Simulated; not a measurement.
# Stack of 1T-GeTe2 under 1T-VSeTe, upper layer turned by 180° in a perpendicular field, part 5 of 5

What dipole does a perpendicular field induce in the stack of 1T-GeTe2 under 1T-VSeTe, upper layer turned by 180°? A positive field points along +c.

Plane-wave DFT, PBE+U-D4, built-in PAW.

So far. Step 11 (Relaxing in the field, field -0.1 V/Å): The dipole is -0.159 e·Å, -0.0807 e·Å from its value without field. Step 12 (Response, atoms relaxed): The induced dipole is that of a conductor 12.49 Å thick.

## Step 13: The same run with other settings: scf.lower_state_search = "off"

r

This step: plane-wave DFT, PBE+U-D4, built-in PAW.

A run with a changed input: it repeats the earlier run at 0.05 V/Å with scf.lower_state_search to off.

Input file input.yaml:

```yaml
crystal:
  lattice:
    - [3.6791500018, 0.0, 0.0]
    - [-1.8395750009, 3.1862373659, 0.0]
    - [0.0, 0.0, 28.0805941031]
  atoms:
    - { symbol: Te, position: [0.6666666667, 0.3333333333, 0.3205060394], spin: 0.01 }
    - { symbol: Ge, position: [0.0, 0.0, 0.3857235193] }
    - { symbol: Te, position: [0.3333333333, 0.6666666667, 0.4507761167] }
    - { symbol: Te, position: [0.6666666667, 0.3333333333, 0.563420695], spin: -0.16 }
    - { symbol: V, position: [0.3333333333, 0.6666666667, 0.6315822455], spin: 1.88 }
    - { symbol: Se, position: [0.0, 0.0, 0.6794939606], spin: -0.17 }
magnetization:
  spin_polarized: true
kpoints:
  mp_grid: { grid: [18, 18, 1] }
  band_path:
    path: [[0, 0, 0], [0.5, 0, 0], [0.33333333, 0.33333333, 0], [0, 0, 0]]
    npoints: 16
hamiltonian:
  xc: pbe
  dispersion: d4
  hubbard: { sites: [{ species: V, l: d, u_eff: 3.0 }] }
scf:
  occupations: { method: fermi_dirac, width: 0.02585 }
  convergence: { dr2_threshold: 1.0e-10 }
  lower_state_search: "off"
efield:
  axis: 3
  dipole_correction: true
  ramp_position: 0.97
  ramp_width: 0.06
  amplitude: 0.05
output:
  write_potential: true
  write_density: true
  volumetric_format: npy
```

On the command line:

```console
> dft run input.yaml --threads 4 --pin off --max-ram 12288MiB --backend cpu --events-out ev --progress --plain --runs-dir out
```

Numbers of over 12 decimals in the logs are rounded to 6 here.

The log of the run:

```text
[...]
Crystal: 6 atoms, lattice volume = 329.179 Å³
Basis set: ecut = 420 eV, 6417 PW (Γ)
Bands: 56, of which v1, the nominal top of the filled ones, is band 46 counted from 1 (45 counted from 0)
Symmetry: 6 space group operations
k-points: 37 of 324 (time reversal used)
[...]
Starting moments: Σ|m| = 2.22 μB on 4 of 6 sites
[...]
SCF iter   1: F=—  HF=-33617.288585 eV  |F-HF|=—  |Δ(HF+E_count)|=         —  Δρ=2.90e-2 (↑2.90e-2 ↓1.12e-2)  dr2=4.81e1  dr2_m=7.26e-1  M=2.547 μB ∫|m|=3.271 μB  β_m=0.30  ethr=3.10e-3  p=0.041 e·Å  D=2.23e-2 V/Å  ΔV_dip=-0.63 eV  dr2_dipole=2.09e1  V_vac-E_F(+/−)=6.13/5.47 eV  ⟨swp⟩=9.7  Hψ=17873  notcnv=0
[...]
SCF iter  38: F=—  HF=-33616.842342 eV  |F-HF|=—  |Δ(HF+E_count)|=   9.68e-2  Δρ=1.45e-3 (↑1.45e-3 ↓1.49e-4)  dr2=6.18e-2  dr2_m=1.60e-3  M=1.616 μB ∫|m|=3.148 μB  ethr=1.10e-6  p=-0.032 e·Å  D=-1.76e-2 V/Å  ΔV_dip=0.49 eV  dr2_dipole=2.68e-2  V_vac-E_F(+/−)=6.09/4.31 eV  ⟨swp⟩=11.3  Hψ=28160  notcnv=0
[...]
iteration 38: the SCF's residuals had fallen too slowly under its mixing. It goes on by minimising its free energy, and can end on another state than longer mixing would; under `scf.algorithm: density_mixing` no SCF does so, but by `scf.convergence.dm_fallback`
SCF iter  39: F=—  HF=-33616.847988 eV  |F-HF|=—  |Δ(HF+E_count)|=   5.65e-3  Δρ=1.68e-3 (↑1.68e-3 ↓2.97e-4)  dr2=1.25e-1  dr2_m=1.98e-3  M=1.596 μB ∫|m|=3.150 μB  ethr=1.10e-6  p=-0.030 e·Å  D=-1.67e-2 V/Å  ΔV_dip=0.47 eV  dr2_dipole=4.73e-2  V_vac-E_F(+/−)=6.08/4.32 eV  ⟨swp⟩=7.4  Hψ=28074  notcnv=0
[...]
SCF iter  49: F=-33617.133598 eV  HF=-33617.133598 eV  |F-HF|=5.09e-11  |Δ(HF+E_count)|=  4.37e-11  Δρ=4.29e-8 (↑4.29e-8 ↓2.66e-8)  dr2=2.18e-11  dr2_m=1.75e-12  M=1.652 μB ∫|m|=2.731 μB  ethr=1.00e-12  p=-0.038 e·Å  D=-2.07e-2 V/Å  ΔV_dip=0.58 eV  dr2_dipole=1.29e-12  V_vac-E_F(+/−)=6.20/4.33 eV  ⟨swp⟩=2.0  Hψ=10881  notcnv=0
SCF 1 converged in 49 iterations: F = -33617.133598 eV  dr2 = 2.18e-11
[...]
SCF converged after 49 iterations
Magnetization: 1.6525 μB (46.3262 up, 44.6738 down)
Absolute magnetization: 2.7205 μB (∫|ρ↑−ρ↓|, with the PAW one-centre terms)
[...]
Per-site moments (μB) at R_I (Å): [(-0.00453787, 1.156904), (-0.00021104, 1.155658), (-0.00637215, 1.155658), (-0.172622, 1.179455), (1.876869, 1.037183), (-0.170887, 1.037183)]
Free energy (F): -33617.133598 eV
[...]
Internal energy: -33617.123194 eV  (E = F + TS)
E sigma→0 (E₀):  -33617.128396 eV
Entropy (-TS):   -0.010404 eV (-1.734 meV/atom)
Fermi energy:    1.705461 eV
Dipole field:    D = -0.020652 V/Å  (p = -0.037569 e·Å, saw-weighted, corrected)
Work function:   not extracted (applied field tilts the vacuum); planar V_es + V_field profile in the machine report
[...]
--- Band table (eV; the first three rows and the last of 74) ---
  k-point 0 ↑: bands = [... 42 lower, 1.9588, 2.5423, 2.5423, 3.0721, 3.0783, 3.0783, 3.0861, 4.9644, ... 6 higher]
  k-point 1 ↑: bands = [... 42 lower, 1.7950, 2.2508, 2.5596, 2.6671, 3.0518, 3.2161, 3.3824, 4.7568, ... 6 higher]
  k-point 2 ↑: bands = [... 42 lower, 1.4466, 1.6668, 2.0768, 2.5080, 2.9682, 3.2502, 3.5041, 4.3561, ... 6 higher]
  k-point 36 ↓: bands = [... 42 lower, 0.0870, 0.3123, 0.4942, 1.2226, 4.3066, 4.4686, 4.7082, 4.9168, ... 6 higher]
Occupation matrices written to <dir>
```

Elapsed: 10 min, on 4 threads of Arm Neoverse V1, shared host; peak memory 3.1 GiB; 40 min of CPU time.

This step gave:

```yaml
energy_at_zero_smearing: -33617.1284 eV
total_moment: 1.652 μB
site_moments: -0.004538, -2.11e-4, -0.006372, -0.1726, 1.877, -0.1709 μB
dipole_along_the_normal: -0.03757 e·Å
```

Deep bands are left out, so band numbers here count from the lowest band kept and differ from the log's. The electronic bands at the labelled points (eV, zero at the Fermi level; # counts the bands kept):

```csv
point,up #9,up #11,up #13,up #15,down #7,down #8,down #10,down #13
Γ,0.25,0.84,1.37,1.37,0.25,0.25,0.82,1.37
M,-2.00,-0.90,-0.45,-0.09,-2.01,-1.66,-1.46,-0.16
K,-2.25,-1.61,-0.80,-0.33,-3.15,-2.59,-1.62,-0.48
Γ,0.25,0.84,1.37,1.37,0.25,0.25,0.82,1.37
```

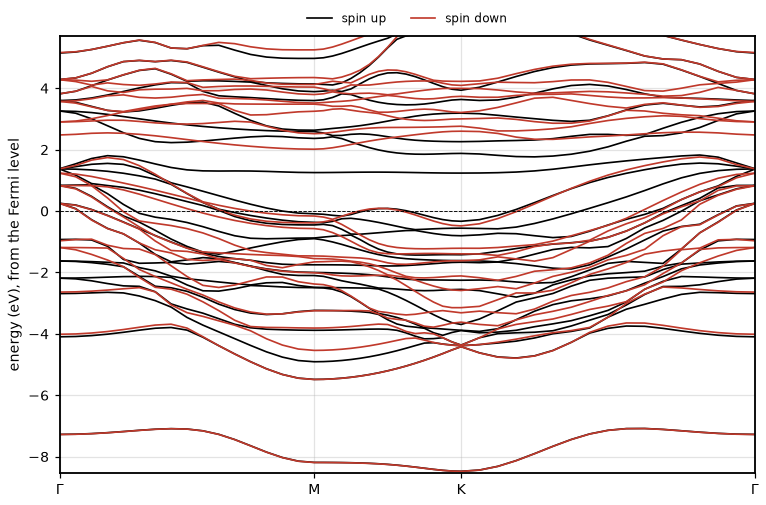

Electronic bands along the path; the two colours are the two spins.

```csv
quantity,this run,earlier run,difference
dipole along the normal (e·Å),-0.03757,-0.03757,9.6e-7
total moment (μB),1.652,1.652,5.0e-6
```

Nothing in the table moves by 0.01 in its unit (for the dipole 0.5 % and 5e-5 e·Å). The run took 49 SCF cycles against 86.

Of the bands kept, 14 cross the Fermi level on this path, both spins counted.

## Step 14: A changed input

h

An input spoilt on purpose, to show how the run answers: it repeats the earlier run at 0.05 V/Å with total_charge to -6, and scf.max_iter set to 50.

input.yaml: that of step 13 with these lines changed.

```diff
@@ -26,3 +26,3 @@
   convergence: { dr2_threshold: 1.0e-10 }
-  lower_state_search: "off"
+  max_iter: 50
 efield:
@@ -37 +37,2 @@
   volumetric_format: npy
+total_charge: -6
```

The log of the run:

```text
Error: efield: with total_charge ≠ 0 without external_charges — the saw-weighted dipole of a charged cell depends on the ramp position (the isolated-slab reference a dipole correction restores does not exist for a charged slab), so the field energy is ill-defined under the jellium convention; neutralise the cell or drop the efield: block, which crystal.periodic lets a charged slab do
```

Wall time 0.03 s (4 threads); peak memory 0.032 GiB.

The input was rejected at the start.

The program's message: “Error: efield: with total_charge ≠ 0 without external_charges — the saw-weighted dipole of a charged cell depends on the ramp position (the isolated-slab reference a dipole correction restores does no …”

The fault put into the input: a net charge in a cell with a dipole correction and no gate.

## Step 15: What came out

* gap without field: none
* upper work function: 5.87 eV
* step between the vacuum levels: 1.20 eV
* equivalent conductor thickness, atoms held: 12.5 Å
* equivalent conductor thickness, atoms relaxed: 12.5 Å

The induced dipole equals that of a perfect conductor 12.49 Å thick, while the outer atoms lie 10.08 Å apart. The two faces differ: the vacuum level above lies 1.20 eV higher than the one below. There is no gap over 0.03 eV, with or without the field. The magnetic order is the one reached from the typed start; other orders were not compared. Spin-orbit coupling is left out, which matters for the bands of elements this heavy.

[Logs are printed without paths, hosts, clocks, repeated set-up lines and the standing remarks that a program may print on its own settings, such as how far it seeks lower states.]

[Hosts, paths, dates, database ids (printed as entryN), source tags and the programs' standing remarks are cut or masked in the printed files.]

[Maps of the electrostatic potential energy from the program leave out the sawtooth potential of an applied field or a dipole correction, so their vacuum need not be flat; planar profiles and work functions include it.]
